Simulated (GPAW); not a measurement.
**2H-VOS monolayer: work function by functional and basis**

How far do functional and basis move the work function of 2H-VOS monolayer?

Main program and level: GPAW 26.7.0; GPAW, PAW setups; layer in a repeated cell with vacuum, relaxation of atoms and in-plane cell, in the first sound run; inputs show where later runs differ.

## Step 1: The starting structure

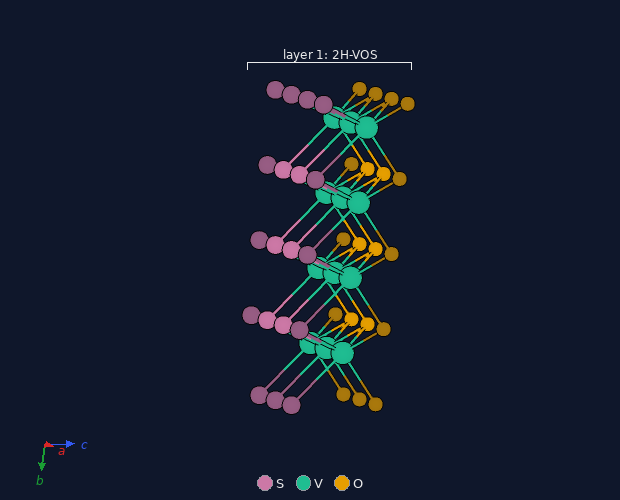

Start, viewed from the side, with the c axis across the page; sulfur pink, vanadium teal, oxygen orange. 2×3×1 cells are drawn. Some periodic images of atoms are drawn too.

The cell holds 3 atoms: 1 S, 1 V and 1 O. Its edges and angles: a = 2.993 Å, b = 2.993 Å, c = 16.849 Å, α = 90.0°, β = 90.0°, γ = 120.0°. Vacuum lies along c.

## Step 2: Relaxing the atoms

The atoms are relaxed first, since the surface dipole, and with it the work function, follows the positions of the outer layers.

Input file run.py:

```python
import json
import numpy as np
from ase import Atoms
from ase.filters import FrechetCellFilter
from ase.optimize import BFGS
from gpaw import GPAW, PW

slab = Atoms(
    ['S', 'V', 'O'],
    positions=[
        [-0.00000, 1.72784, 7.00000],
        [0.00000, 0.00000, 8.73273],
        [-0.00000, 1.72784, 9.84889]],
    cell=[[2.99271, 0.0, 0.0], [-1.49636, 2.59177, 0.0], [0.0, 0.0, 16.8489]],
    pbc=[True, True, True],
    magmoms=[0.0, 1.0, 0.0])

slab.calc = GPAW(mode=PW(600), xc='PBE', kpts={'size': (12, 12, 1), 'gamma': True},
                 occupations={'name': 'fermi-dirac', 'width': 0.05}, nbands='160%',
                 convergence={'density': 1e-05}, maxiter=200,
                 symmetry={'tolerance': 1e-3}, txt='slab.txt')
result = {}
# The in-plane cell is free; stress needs a cell that repeats along all three vectors
path = []
opt = BFGS(FrechetCellFilter(slab, mask=[1, 1, 0, 0, 0, 1]), maxstep=0.2)
opt.attach(lambda: path.append((slab.get_potential_energy(), slab.positions.tolist(), slab.get_forces().tolist())))
result['relaxed'] = bool(opt.run(fmax=0.02, steps=45))
result['path'] = path
result['cell'] = slab.cell.tolist()
print('in-plane lattice', slab.cell.cellpar().round(4)[[0, 1, 5]])
energy = slab.get_potential_energy()
fermi = slab.calc.get_fermi_level()
v = slab.calc.get_electrostatic_potential().mean((0, 1)) - fermi
n = slab.calc.get_pseudo_density().mean((0, 1))
L = slab.cell[2, 2]
z = np.arange(len(v)) * L / len(v)
low, high = slab.positions[:, 2].min(), slab.positions[:, 2].max()
below, above = np.interp([low - 4.8, high + 4.8], z, v)
slopes = [np.interp(x, z, np.gradient(v, z)) for x in (low - 4.8, high + 4.8)]
eps = np.array([[slab.calc.get_eigenvalues(k, s) for k in range(len(slab.calc.get_ibz_k_points()))]
                for s in range(slab.calc.get_number_of_spins())]) - fermi
top, bottom = eps[eps < 0].max(), eps[eps > 0].min()
dipole = slab.get_dipole_moment()[2]
print(f'energy {energy:.4f} eV, Fermi level {fermi:.4f} eV, dipole {dipole:.5f} e A')
print(f'potential 4.8 A off the faces, from the Fermi level: lower {below:.4f} eV, upper {above:.4f} eV')
print(f'slope of the potential there: lower {slopes[0]:.5f}, upper {slopes[1]:.5f} eV/A')
print(f'nearest levels on the mesh: {top:.4f} and {bottom:.4f} eV')
print('magnetic moment', round(slab.get_magnetic_moment(), 3))
result.update(energy=energy, fermi=fermi, dipole=dipole, below=below, above=above, slopes=slopes, edges=[top, bottom],
              z=z.tolist(), v=v.tolist(), n=n.tolist(), positions=slab.positions.tolist(),
              forces=slab.get_forces(apply_constraint=False).tolist(), moments=slab.get_magnetic_moments().tolist())
json.dump(result, open('result.json', 'w'))
```

Command:

```console
> OMP_NUM_THREADS=1 OPENBLAS_NUM_THREADS=1 python run.py
```

The program printed:

```text
Step          Energy          fmax
BFGS:    0      -21.716782        2.398490
BFGS:    1      -21.852836        1.760662
BFGS:    2      -21.997660        0.601887
BFGS:    3      -22.012434        0.206773
BFGS:    4      -22.013169        0.097022
BFGS:    5      -22.013163        0.002733
in-plane lattice [  2.9424   2.9425 120.    ]
energy -22.0043 eV, Fermi level -1.8389 eV, dipole -0.05242 e A
potential 4.8 A off the faces, from the Fermi level: lower 5.7516 eV, upper 6.0986 eV
slope of the potential there: lower -0.07514, upper -0.07474 eV/A
nearest levels on the mesh: -0.1038 and 0.0047 eV
magnetic moment 0.719
```

It took 6.5 min on 1 thread of Arm Neoverse V2, shared host; peak memory 0.36 GiB.

This step gave:

```yaml
dipole_along_the_normal: -0.05242 e·Å
levels_nearest_the_fermi_level_on_the_mesh: -0.1038, 0.004700 eV from the Fermi level
site_moments: -0.03662, 0.5995, 0.03786 μB
sum_of_the_site_moments: 0.6007 μB
```

Electrostatic potential energy of an electron (without an applied field's), less the Fermi level, planar mean against z:

| z (Å) | electrostatic potential energy of an electron (without an applied field's), less the Fermi level, planar mean (eV) |
| --- | --- |
| 0 | 5.92 |
| 2 | 5.77 |
| 4 | 5.62 |
| 6 | 3.68 |
| 8 | -5.20 |
| 10 | -4.16 |
| 12 | 6.28 |
| 14 | 6.14 |
| 16 | 5.99 |

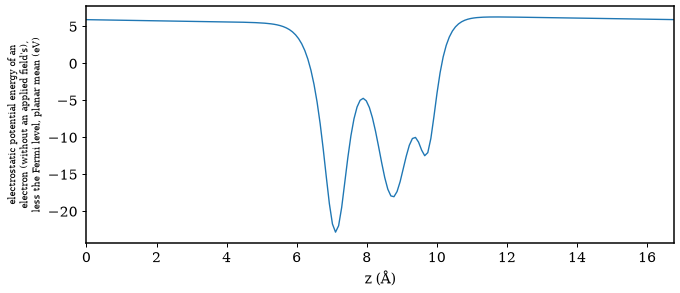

Electrostatic potential energy of an electron (without an applied field's), less the Fermi level, planar mean against z.

Pseudo valence density, planar mean against z:

| z (Å) | pseudo valence density, planar mean (e/Å³) |
| --- | --- |
| 4 | 1.7e-4 |
| 5 | 0.00422 |
| 6 | 0.101 |
| 7 | 0.439 |
| 8 | 0.460 |
| 9 | 1.50 |
| 10 | 0.717 |
| 11 | 0.0201 |
| 12 | 5.0e-4 |
| 13 | 1.5e-5 |

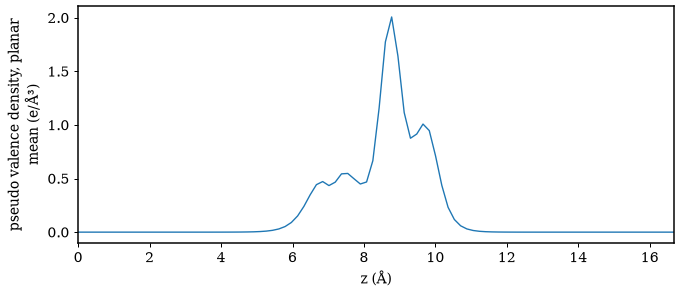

Pseudo valence density, planar mean against z.

Site moment by atom:

| atom | site moment (μB) |
| --- | --- |
| S1 | -0.037 |
| V2 | 0.599 |
| O3 | 0.038 |

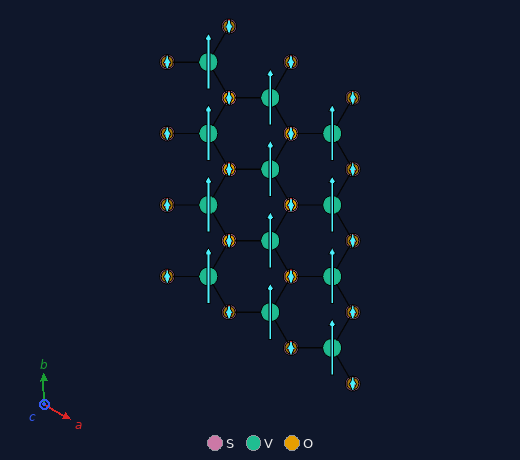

Site moment as arrows, the longest 0.599 μB. Up and down stand for the sign. Arrows give size and sign along the axis of quantisation, drawn up and down the page. Each arrow also spans its atom, so small moments look longer than they are. The two directions have two colours. 2×3×1 cells are drawn. Some periodic images of atoms are drawn too.

The relaxation lowered the energy of the cell by 0.293 eV (energies extrapolated to zero smearing; the optimiser's log prints free energies). The largest force left on a free atom is 0.0025 eV/Å.

## Step 3: The slab's potential

With the geometry fixed, the planar mean of the potential gives the vacuum level on each side.

This step: GPAW, PAW setups; slab in vacuum (GPAW 26.7.0).

The cell differs from the one that the last finished run ended in (c 16.849 → 16.619 Å).

run.py, as its differences from that of step 2:

```diff
@@ -3,4 +3,2 @@
 from ase import Atoms
-from ase.filters import FrechetCellFilter
-from ase.optimize import BFGS
 from gpaw import GPAW, PW
@@ -10,22 +8,15 @@
     positions=[
-        [-0.00000, 1.72784, 7.00000],
-        [0.00000, 0.00000, 8.73273],
-        [-0.00000, 1.72784, 9.84889]],
-    cell=[[2.99271, 0.0, 0.0], [-1.49636, 2.59177, 0.0], [0.0, 0.0, 16.8489]],
-    pbc=[True, True, True],
+        [-0.00000, 1.69882, 7.00000],
+        [0.00000, 0.00000, 8.63223],
+        [-0.00000, 1.69882, 9.61940]],
+    cell=[[2.94244, -0.0, 0.0], [-1.47123, 2.54824, 0.0], [0.0, 0.0, 16.6194]],
+    pbc=[True, True, False],
     magmoms=[0.0, 1.0, 0.0])
 
-slab.calc = GPAW(mode=PW(600), xc='PBE', kpts={'size': (12, 12, 1), 'gamma': True},
+slab.calc = GPAW(mode=PW(500), xc='PBE', kpts={'size': (12, 12, 1), 'gamma': True},
                  occupations={'name': 'fermi-dirac', 'width': 0.05}, nbands='160%',
                  convergence={'density': 1e-05}, maxiter=200,
+                 poissonsolver={'dipolelayer': 'xy'},
                  symmetry={'tolerance': 1e-3}, txt='slab.txt')
 result = {}
-# The in-plane cell is free; stress needs a cell that repeats along all three vectors
-path = []
-opt = BFGS(FrechetCellFilter(slab, mask=[1, 1, 0, 0, 0, 1]), maxstep=0.2)
-opt.attach(lambda: path.append((slab.get_potential_energy(), slab.positions.tolist(), slab.get_forces().tolist())))
-result['relaxed'] = bool(opt.run(fmax=0.02, steps=45))
-result['path'] = path
-result['cell'] = slab.cell.tolist()
-print('in-plane lattice', slab.cell.cellpar().round(4)[[0, 1, 5]])
 energy = slab.get_potential_energy()
```

The program printed:

```text
energy -21.6569 eV, Fermi level -1.7921 eV, dipole -0.03887 e A
potential 4.8 A off the faces, from the Fermi level: lower 5.4679 eV, upper 6.4134 eV
slope of the potential there: lower 0.00084, upper 0.00113 eV/A
nearest levels on the mesh: -0.1007 and 0.0057 eV
magnetic moment 0.718
```

The job ended after 45 s (1 thread; peak memory 0.24 GiB).

This step gave:

* dipole along the normal: -0.03887 e·Å
* levels nearest the Fermi level on the mesh: -0.1007, 0.005729 eV from the Fermi level
* upper work function: 6.413 eV
* lower work function: 5.468 eV
* site moments: -0.03636, 0.5978, 0.03810 μB
* sum of the site moments: 0.5996 μB

Electrostatic potential energy of an electron (without an applied field's), less the Fermi level, planar mean against z:

| z (Å) | electrostatic potential energy of an electron (without an applied field's), less the Fermi level, planar mean (eV) |
| --- | --- |
| 0 | 5.94 |
| 2 | 5.47 |
| 4 | 5.46 |
| 6 | 2.92 |
| 8 | -6.54 |
| 10 | -0.833 |
| 12 | 6.41 |
| 14 | 6.41 |
| 16 | 6.41 |

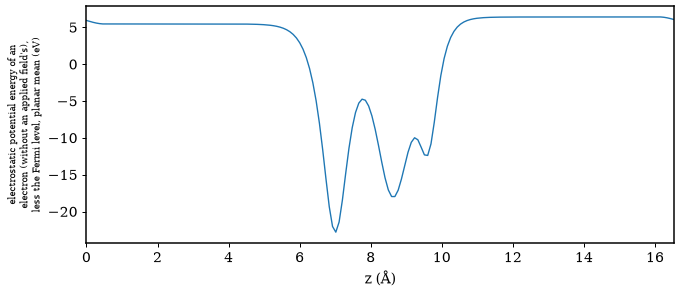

Electrostatic potential energy of an electron (without an applied field's), less the Fermi level, planar mean against z.

Table of pseudo valence density, planar mean by z:

| z (Å) | pseudo valence density, planar mean (e/Å³) |
| --- | --- |
| 2 | 0 |
| 4 | 2.6e-4 |
| 6 | 0.142 |
| 8 | 0.517 |
| 10 | 0.548 |
| 12 | 3.2e-4 |
| 14 | 0 |

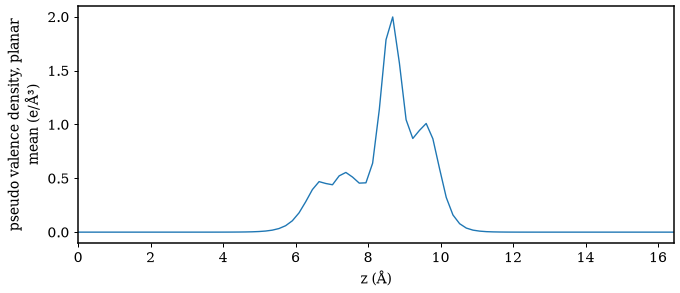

Pseudo valence density, planar mean against z.

The potential is flat to 0.001 eV/Å where it is read, so the vacuum is wide enough.

## Step 4: Self-consistent run: xc = "revPBE"

The same geometry under revPBE, to see how far the functional moves the levels against the vacuum.

run.py, as its differences from that of step 3:

```diff
@@ -15,3 +15,3 @@
 
-slab.calc = GPAW(mode=PW(500), xc='PBE', kpts={'size': (12, 12, 1), 'gamma': True},
+slab.calc = GPAW(mode=PW(500), xc='revPBE', kpts={'size': (12, 12, 1), 'gamma': True},
                  occupations={'name': 'fermi-dirac', 'width': 0.05}, nbands='160%',
```

The program printed:

```text
energy -20.6300 eV, Fermi level -1.6567 eV, dipole -0.03754 e A
potential 4.8 A off the faces, from the Fermi level: lower 5.3387 eV, upper 6.2521 eV
slope of the potential there: lower 0.00083, upper 0.00113 eV/A
nearest levels on the mesh: -0.1402 and 0.0107 eV
magnetic moment 0.73
```

It took 44 s on 1 thread; peak memory 0.24 GiB.

This step gave:

```yaml
dipole_along_the_normal: -0.03754 e·Å
levels_nearest_the_fermi_level_on_the_mesh: -0.1402, 0.01073 eV from the Fermi level
upper_work_function: 6.252 eV
lower_work_function: 5.339 eV
site_moments: -0.04098, 0.6167, 0.03616 μB
sum_of_the_site_moments: 0.6119 μB
```

Table of electrostatic potential energy of an electron (without an applied field's), less the Fermi level, planar mean by z:

| z (Å) | electrostatic potential energy of an electron (without an applied field's), less the Fermi level, planar mean (eV) |
| --- | --- |
| 0 | 5.80 |
| 1 | 5.34 |
| 2 | 5.34 |
| 3 | 5.34 |
| 4 | 5.33 |
| 5 | 5.23 |
| 6 | 2.82 |
| 7 | -22.8 |
| 8 | -6.65 |
| 9 | -13.0 |
| 10 | -0.965 |
| 11 | 6.08 |
| 12 | 6.24 |
| 13 | 6.25 |
| 14 | 6.25 |
| 15 | 6.25 |
| 16 | 6.25 |

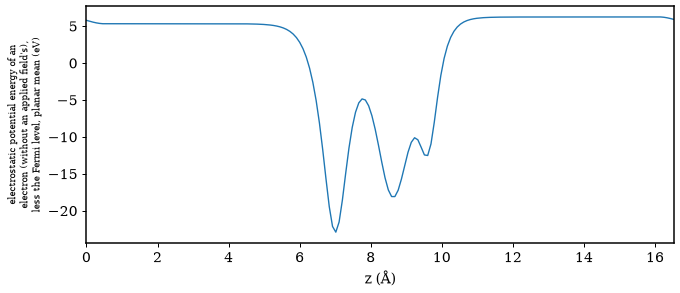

Electrostatic potential energy of an electron (without an applied field's), less the Fermi level, planar mean, plotted against z.

The pseudo valence density, planar mean by z:

| z (Å) | pseudo valence density, planar mean (e/Å³) |
| --- | --- |
| 3 | 1.2e-5 |
| 4 | 2.6e-4 |
| 5 | 0.00579 |
| 6 | 0.142 |
| 7 | 0.440 |
| 8 | 0.517 |
| 9 | 1.18 |
| 10 | 0.549 |
| 11 | 0.0131 |
| 12 | 3.3e-4 |
| 13 | 1.1e-5 |

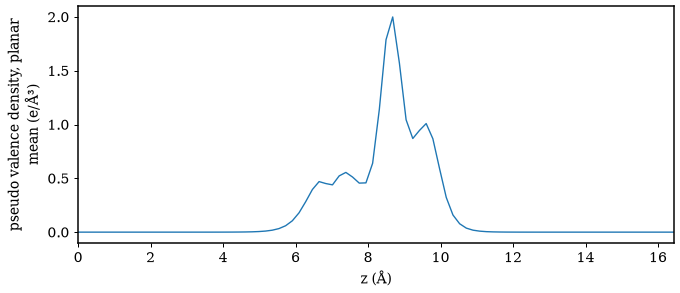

Pseudo valence density, planar mean, plotted against z.

Force by atom:

| atom | x (eV/Å) | y (eV/Å) | z (eV/Å) | size |
| --- | --- | --- | --- | --- |
| S1 | 0.000 | 0.000 | -0.178 | 0.178 |
| V2 | 0.000 | 0.000 | -0.131 | 0.131 |
| O3 | 0.000 | 0.000 | 0.292 | 0.292 |

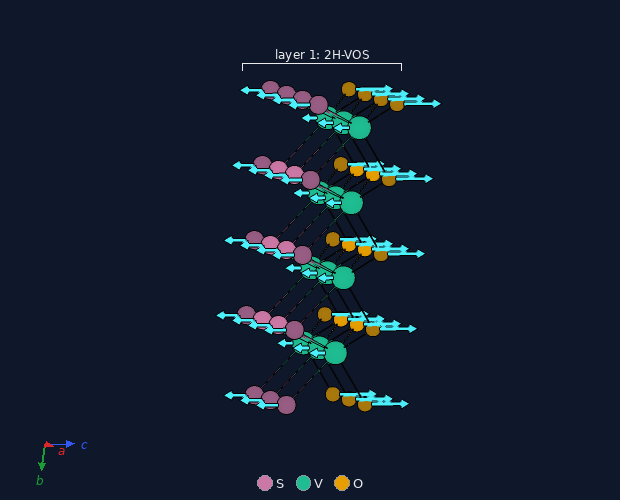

Force as arrows, the longest 0.292 eV/Å. 2×3×1 cells are drawn. Some periodic images of atoms are drawn too.

The upper face's work function is 6.252 eV, against 6.413 eV in the first plane-wave PBE run at this geometry.

## Step 5: Self-consistent run: xc = "LDA"

The same geometry under LDA, to see how far the functional moves the levels against the vacuum.

run.py, as its differences from that of step 4:

```diff
@@ -15,3 +15,3 @@
 
-slab.calc = GPAW(mode=PW(500), xc='revPBE', kpts={'size': (12, 12, 1), 'gamma': True},
+slab.calc = GPAW(mode=PW(500), xc='LDA', kpts={'size': (12, 12, 1), 'gamma': True},
                  occupations={'name': 'fermi-dirac', 'width': 0.05}, nbands='160%',
```

The program printed:

```text
energy -24.1820 eV, Fermi level -2.2149 eV, dipole -0.04174 e A
potential 4.8 A off the faces, from the Fermi level: lower 5.8539 eV, upper 6.8689 eV
slope of the potential there: lower 0.00083, upper 0.00113 eV/A
nearest levels on the mesh: -0.0226 and 0.0023 eV
magnetic moment 0.565
```

Run time: 41 s. Hardware: 1 thread; peak memory 0.23 GiB.

This step gave:

| Quantity | Value |
| --- | --- |
| dipole along the normal | -0.04174 e·Å |
| levels nearest the Fermi level on the mesh | -0.02260, 0.002251 eV from the Fermi level |
| upper work function | 6.869 eV |
| lower work function | 5.854 eV |
| site moments | -0.01760, 0.4529, 0.03180 μB |
| sum of the site moments | 0.4671 μB |

Table of electrostatic potential energy of an electron (without an applied field's), less the Fermi level, planar mean by z:

| z (Å) | electrostatic potential energy of an electron (without an applied field's), less the Fermi level, planar mean (eV) |
| --- | --- |
| 0 | 6.36 |
| 1 | 5.85 |
| 2 | 5.85 |
| 3 | 5.85 |
| 4 | 5.85 |
| 5 | 5.75 |
| 6 | 3.26 |
| 7 | -22.3 |
| 8 | -6.06 |
| 9 | -12.4 |
| 10 | -0.412 |
| 11 | 6.70 |
| 12 | 6.86 |
| 13 | 6.87 |
| 14 | 6.87 |
| 15 | 6.87 |
| 16 | 6.87 |

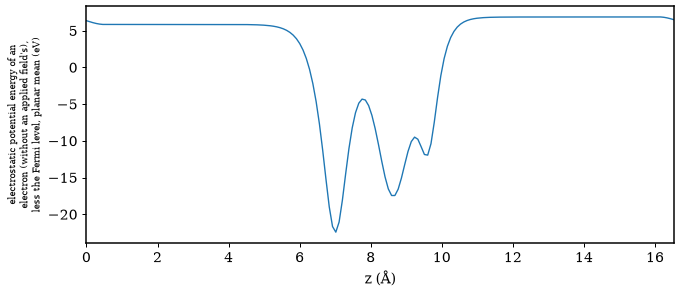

Electrostatic potential energy of an electron (without an applied field's), less the Fermi level, planar mean, plotted against z.

The upper face's work function is 6.869 eV, against 6.413 eV in the first plane-wave PBE run at this geometry.

## Step 6: Self-consistent run: xc = "vdW-DF2"

The same geometry under vdW-DF2, to see how far the functional moves the levels against the vacuum (the van der Waals functionals take revPBE setups).

run.py, as its differences from that of step 5:

```diff
@@ -15,3 +15,3 @@
 
-slab.calc = GPAW(mode=PW(500), xc='LDA', kpts={'size': (12, 12, 1), 'gamma': True},
+slab.calc = GPAW(mode=PW(500), xc='vdW-DF2', kpts={'size': (12, 12, 1), 'gamma': True},
                  occupations={'name': 'fermi-dirac', 'width': 0.05}, nbands='160%',
```

The program printed:

```text
energy -102.4506 eV, Fermi level -2.1047 eV, dipole -0.04536 e A
potential 4.8 A off the faces, from the Fermi level: lower 5.8049 eV, upper 6.9071 eV
slope of the potential there: lower 0.00078, upper 0.00114 eV/A
nearest levels on the mesh: -0.1068 and 0.0144 eV
magnetic moment 0.72
```

Run time: 59 s. Hardware: 1 thread; peak memory 0.36 GiB.

This step gave:

```
dipole along the normal                    : -0.04536 e·Å
levels nearest the Fermi level on the mesh : -0.1068, 0.01437 eV from the Fermi level
upper work function                        : 6.907 eV
lower work function                        : 5.805 eV
site moments                               : -0.03798, 0.6031, 0.04179 μB
sum of the site moments                    : 0.6069 μB
```

The electrostatic potential energy of an electron (without an applied field's), less the Fermi level, planar mean by z:

| z (Å) | electrostatic potential energy of an electron (without an applied field's), less the Fermi level, planar mean (eV) |
| --- | --- |
| 0 | 6.36 |
| 2 | 5.80 |
| 4 | 5.80 |
| 6 | 3.08 |
| 8 | -6.73 |
| 10 | -0.537 |
| 12 | 6.90 |
| 14 | 6.91 |
| 16 | 6.91 |

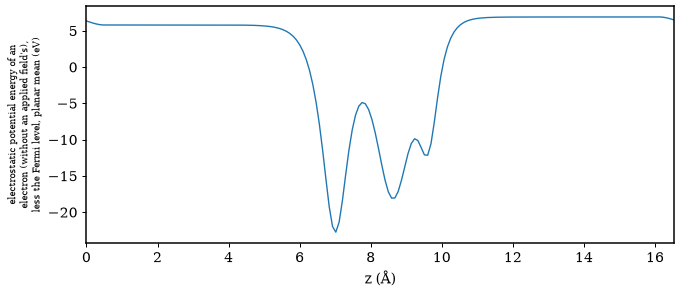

Electrostatic potential energy of an electron (without an applied field's), less the Fermi level, planar mean, plotted against z.

The upper face's work function is 6.907 eV, against 6.413 eV in the first plane-wave PBE run at this geometry.

## Step 7: Self-consistent run: xc = "RPBE"

The same geometry under RPBE, to see how far the functional moves the levels against the vacuum.

run.py, as its differences from that of step 6:

```diff
@@ -15,3 +15,3 @@
 
-slab.calc = GPAW(mode=PW(500), xc='vdW-DF2', kpts={'size': (12, 12, 1), 'gamma': True},
+slab.calc = GPAW(mode=PW(500), xc='RPBE', kpts={'size': (12, 12, 1), 'gamma': True},
                  occupations={'name': 'fermi-dirac', 'width': 0.05}, nbands='160%',
```

The program printed:

```text
energy -20.4513 eV, Fermi level -1.6349 eV, dipole -0.03736 e A
potential 4.8 A off the faces, from the Fermi level: lower 5.3265 eV, upper 6.2356 eV
slope of the potential there: lower 0.00083, upper 0.00113 eV/A
nearest levels on the mesh: -0.1530 and 0.0122 eV
magnetic moment 0.733
```

It took 44 s on 1 thread; peak memory 0.24 GiB.

This step gave:

- dipole along the normal: -0.03736 e·Å
- levels nearest the Fermi level on the mesh: -0.1530, 0.01216 eV from the Fermi level
- upper work function: 6.236 eV
- lower work function: 5.326 eV
- site moments: -0.04256, 0.6224, 0.03541 μB
- sum of the site moments: 0.6152 μB

The upper face's work function is 6.236 eV, against 6.413 eV in the first plane-wave PBE run at this geometry.

(Part 1 of 2 ends here.)

[Logs are printed without paths, hosts, clocks, repeated set-up lines and the standing remarks that a program may print on its own settings, such as how far it seeks lower states.]

[Hosts, paths, dates, database ids (printed as entryN), source tags and the programs' standing remarks are cut or masked in the printed files.]
